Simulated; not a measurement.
System: the Pu⁴⁶⁺ ion, configuration [Kr] 4d10 4f2 (open shells shared over both j by 2j + 1). Method: Dirac Kohn-Sham, PBE, spin-unpolarised, spherical densities, finite nucleus; computed with the in-house radial solver.

```
Z 94
configuration [Kr] 4d10 4f2 5s0 5p0
relativity Dirac
functional pbe,pbe
spin unpolarised
j_filling average
nucleus finite rms 5.8948 fm
c 137.035999084
```

Wanted: the number of electrons inside radius r (solid) and the radial density 4πr²ρ (dashed).

The count levels off at 48 electrons. Half of them lie within 0.155 bohr, 90 % within 0.380 bohr and 99 % within 0.540 bohr. The radial density has minima at 0.0175, 0.0726 and 0.212 bohr, where the count stands at 2.1, 11.0 and 29.4; these part the shells that the density resolves.

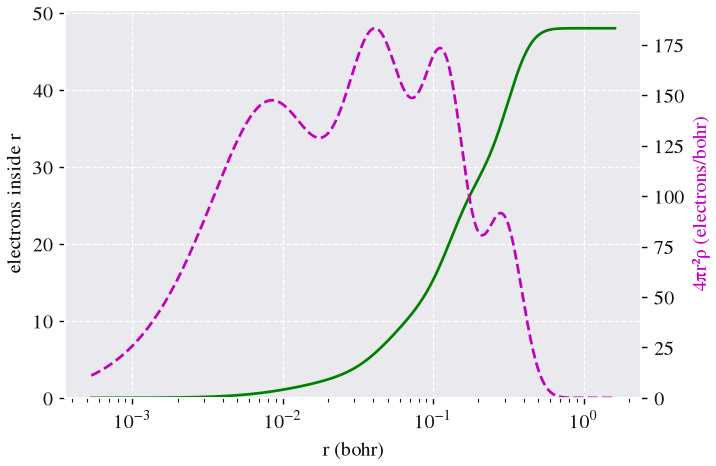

Time and hardware: the run behind this needed 0.19 s (wall time) on one thread (processor not recorded).
